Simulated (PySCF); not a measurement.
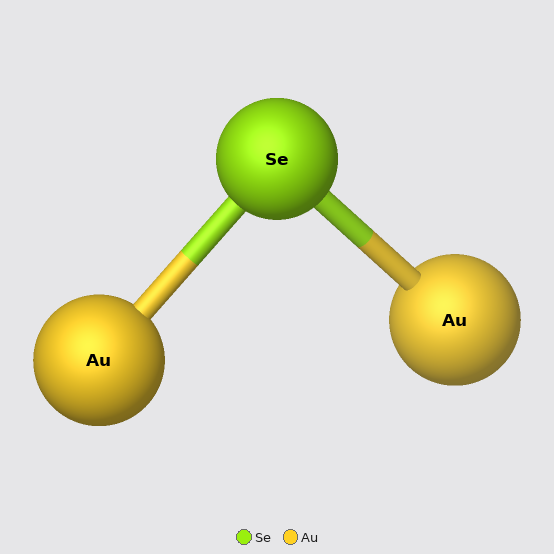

The species is neutral and a spin singlet. The computed structure is the end point of a PBE0/def2-TZVP with core potentials optimisation. Level of theory: RKS-based PBE0, Se def2-TZVP, Au def2-TZVP with ECP60; scalar-relativistic core potentials; density fitting (PySCF 2.14.0).

What does the calculation give?

The species is Au₂Se.
- dipole moment: 2.83 D
- HOMO energy (Kohn–Sham orbital): −6.19 eV
- LUMO energy (Kohn–Sham orbital): −3.05 eV
- HOMO–LUMO gap: 3.13 eV
- mean static polarisability: 94.9 bohr³
- harmonic zero-point energy: 3.1 kJ/mol

The search tried a few shapes and spins; others may lie lower.

Time and hardware: the PySCF run behind this (3 atoms in its input) took 64 s on 4 threads (processor not recorded).
